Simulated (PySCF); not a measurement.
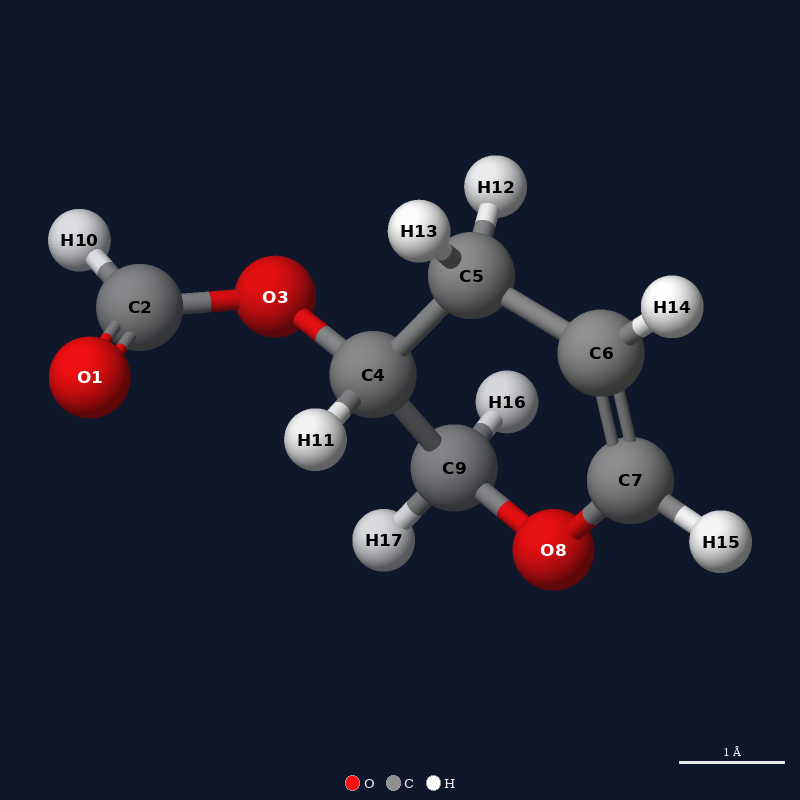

Numbered structure. Computed geometry: PBE0-D3(BJ)/def2-SVP optimisation. No frequency run is at hand to confirm it as a minimum.

What is the geometry at C4?

Answer. C4 has 4 neighbours (O3 at 1.43, C5 at 1.52, C9 at 1.52, H11 at 1.10 Å); the arrangement is tetrahedral.

How are the neighbours of atom 6 arranged?

Answer. C6 has 3 neighbours (C5 at 1.50, C7 at 1.34, H14 at 1.09 Å); the arrangement is trigonal planar.

How are the neighbours of atom 8 arranged?

Answer. O8 has 2 neighbours (C7 at 1.35, C9 at 1.41 Å); the arrangement is bent.

How are the neighbours of atom 2 arranged?

Answer. C2 has 3 neighbours (O1 at 1.20, O3 at 1.33, H10 at 1.11 Å); the arrangement is trigonal planar.

What is the dihedral angle C7–O8–C9–C4?

Answer. 45° in size, that is gauche.

The PBE0-D3(BJ)/def2-SVP geometry optimisation behind this (17 atoms in its input) took 59 s of wall time on one thread of AMD EPYC 9R45, with a peak memory of 0.8 GiB. The host was shared with other jobs, which can slow a run.
